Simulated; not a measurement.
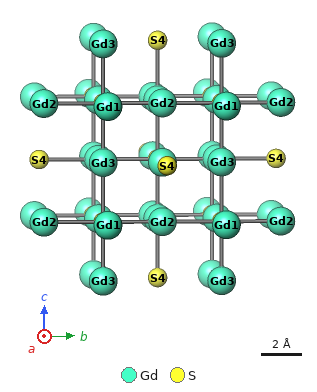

This is the input geometry for a relaxation of crystalline Gd$_{3}$S (a generated structure, set up in Im-3m) (coarse preliminary run). Style: ball-and-stick. Shown: the conventional cell (2 times the calculation's cell), from a free direction. Lengths and directions refer to the drawn axes.

Method: DFT PBE, scalar-relativistic, plane waves, PAW.

The input:
```yaml
crystal:
  lattice:
    - [-3.01291836, 3.01291836, 3.01291836]
    - [3.01291836, -3.01291836, 3.01291836]
    - [3.01291836, 3.01291836, -3.01291836]
  atoms:
    - { symbol: Gd, position: [0.0, 0.5, 0.5], spin: 7.0 }
    - { symbol: Gd, position: [0.5, 0.0, 0.5], spin: -7.0 }
    - { symbol: Gd, position: [0.5, 0.5, 0.0], spin: -7.0 }
    - { symbol: S, position: [0.0, 0.0, 0.0] }
basis:
  ecutwfc: 420
kpoints:
  mp_grid: { grid: [4, 4, 4] }
hamiltonian:
  xc: pbe
scf:
  occupations: { method: gaussian, width: 0.1 }
  lower_state_search: "off"
output:
  forces: true
  stress: true
  eigenvalues: true
  populations: true
magnetization:
  spin_polarized: true
relax:
  adjacent_minimum: "off"
  f_tol: 0.04
  max_steps: 70
  cell: { stress_tol: 0.4 }
```

Run as
```bash
dft run input.yaml --threads 1 --pin off --max-ram 2560MiB --backend cpu --events-out ev --progress --plain --runs-dir out
```

Question: Predict the outcome.

Answer: The energy falls by 3.4 meV per atom in 3 accepted moves (4 points after the start). All forces vanish by symmetry, so only the cell relaxes. Pressure: 0.64 GPa at the start and 0.02 GPa at the end. At 1 point the geometry stayed and the basis and grid were re-selected for the new cell (energy shift of 0.1 meV per atom at most each time). The atoms keep their places relative to the cell (all moves are under 0.005 Å). Cell: a 6.026 → 5.940 Å (−1.4 %), b = c 6.026 → 6.123 Å (+1.6 %). Volume +1.8 %. Near-neighbour distances that change, for instance: Gd1–Gd2 3.013 → 3.061 Å, Gd2–S4 3.013 → 3.061 Å, Gd1–S4 3.013 → 2.970 Å, Gd2–Gd3 3.013 → 2.970 Å. The space group (tolerance 0.01 Å) goes from Im-3m (No. 229) to I4/mmm (No. 139).

The structure at the end:

```xyz
4
Lattice="-2.9702 3.0614 3.0614 2.9702 -3.0614 3.0614 2.9702 3.0614 -3.0614" Properties=species:S:1:pos:R:3 pbc="T T T"
Gd    0.0000    3.0614    3.0614
Gd    0.0000    3.0614    0.0000
Gd    0.0000    0.0000    3.0614
S     5.9404    0.0000    0.0000
```

The end point in the same view:

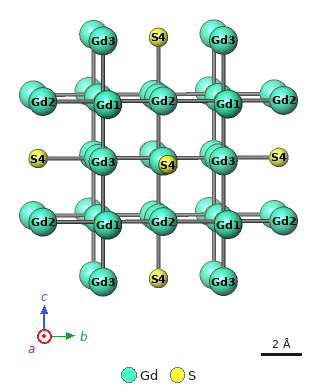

Time and hardware: the PBE cell relaxation behind this (4 atoms in its input) needed 2 min of wall time on one thread of Arm Neoverse N1, with a peak memory of 0.47 GiB. The host was shared, so the time is rough. The program was a development build.
